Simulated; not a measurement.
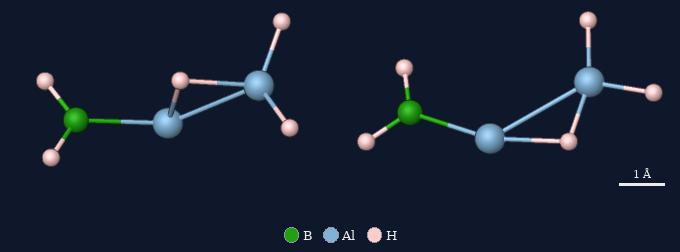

Two geometries of Al2BH5, drawn at one scale. One is the start of a relaxation, the other its converged end. The picture is a ball-and-stick view, seen at a tilt.

Computed with UKS r2SCAN-D4/def2-mTZVP. (collinear spin; force threshold 0.02 eV/Å; at most 50 steps)

> Which of the two is the end point?

The left one is the relaxed one. The run was meant to prepare an end point of a later path (hydrogen shift) calculation, from a guessed geometry; whether the relaxed structure still is that end point isn't judged here. The atom that moves furthest after the best rigid fit is an H atom (1.78 Å). By element the largest moves are H 1.78 Å, Al 1.32 Å, B 0.23 Å. Among the contacts that change: Al–H 1.540 → 1.816 Å, Al–Al 2.566 → 2.472 Å, Al–H 1.870 → 1.803 Å, B–H 1.181 → 1.198 Å. Bond angles that change, for instance: B–Al–H 163.8° → 89.2°, H–Al–H 161.0° → 108.6°, Al–Al–H 136.0° → 117.0°. Among other motions, torsion angles change about Al–B by about 90°. After 22 accepted moves (24 points after the start) the energy has fallen by 239.9 kJ/mol. The largest force component goes from 2.6 to 0.014 eV/Å. The line search rejected the trial steps at points 16, 20 of the run, counted from 0. The forces were under the threshold at step 21 (counted from 0), but the run went on from there.

Timing: the r2SCAN-D4/def2-mTZVP relaxation behind this (8 atoms in its input) took 1.9 min (wall time) on 2 threads of Arm Neoverse V2, with a peak memory of 0.22 GiB. Command: `dft run input.yaml --threads 2 --pin off --max-ram 3072MiB --backend cpu --events-out ev --progress --plain --runs-dir out`. The host was shared with other jobs. The program was a development build.
